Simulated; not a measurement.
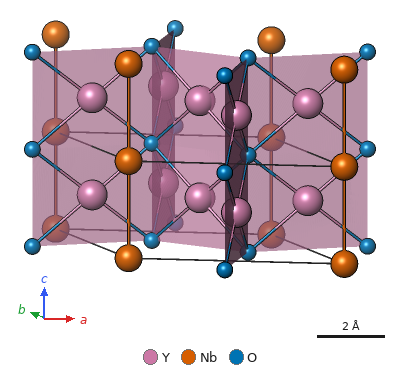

Crystalline Y₃NbO₂ (a generated structure, set up in P6/mmm) (coarse preliminary run), before the relaxation. A polyhedral model of the cell of the calculation, repeated 1 × 1 × 2 with one cell outlined, seen slightly off an axis.

Method: DFT PBE, scalar-relativistic, plane waves, PAW.

Input file:
```yaml
crystal:
  lattice:
    - [6.5796859102, 0.0, 0.0]
    - [-3.2898429551, 5.6981751471, 0.0]
    - [0.0, 0.0, 2.9423973656]
  atoms:
    - { symbol: "Y", position: [0.5, 0.0, 0.5] }
    - { symbol: "Y", position: [0.0, 0.5, 0.5] }
    - { symbol: "Y", position: [0.5, 0.5, 0.5] }
    - { symbol: Nb, position: [0.0, 0.0, 0.0], spin: 1.2 }
    - { symbol: O, position: [0.3333333333, 0.6666666667, 0.0] }
    - { symbol: O, position: [0.6666666667, 0.3333333333, 0.0] }
basis:
  ecutwfc: 420
kpoints:
  mp_grid: { grid: [3, 3, 6] }
hamiltonian:
  xc: pbe
scf:
  occupations: { method: gaussian, width: 0.1 }
  lower_state_search: "off"
output:
  forces: true
  stress: true
  eigenvalues: true
  populations: true
magnetization:
  spin_polarized: true
relax:
  adjacent_minimum: "off"
  f_tol: 0.04
  max_steps: 70
  cell: { stress_tol: 0.4 }
```

Run as
```bash
dft run input.yaml --threads 1 --pin off --max-ram 2560MiB --backend cpu --events-out ev --progress --plain --runs-dir out
```

### What does the optimiser find from here?

After 1 accepted move (3 points after the start) the energy has fallen by 1.0 meV per atom. All forces vanish by symmetry, so only the cell relaxes. Pressure: −0.56 GPa at the start and −0.13 GPa at the end. The line search rejected the trial step at point 1 of the run, counted from 0. The SCF was repeated once at an unchanged geometry on a basis and grid sized afresh for the cell, which shifted the energy by 0.1 meV per atom at most. No atom moves by more than 0.005 Å relative to the cell. The drawn cell changes as follows: a = b 6.580 → 6.543 Å (−0.6 %), c 2.942 → 2.956 Å (+0.5 %); the volume changes by −0.6 %. Among the contacts that change: Y1–Y2 3.290 → 3.272 Å, Y1–Y1 2.942 → 2.956 Å, Nb4–Nb4 2.942 → 2.956 Å, Y1–O5 2.403 → 2.398 Å. The space group stays P6/mmm (No. 191). The program noted that the starting moments weren't kept. The run may lie on a higher electronic state than the lowest, so the end point isn't shown to be the ground-state structure. Cost: 28 s on 1 thread of Intel(R) Xeon(R) 6975P-C (Granite Rapids), on a shared host, peak memory 0.51 GiB.

The structure at the end:

```xyz
6
Lattice="6.5432 0.0000 0.0000 -3.2716 5.6666 0.0000 0.0000 0.0000 2.9560" Properties=species:S:1:pos:R:3 pbc="T T T"
Y     3.2716    0.0000    1.4780
Y     4.9074    2.8333    1.4780
Y     1.6358    2.8333    1.4780
Nb    0.0000    0.0000    0.0000
O     0.0000    3.7777    0.0000
O     3.2716    1.8889    0.0000
```
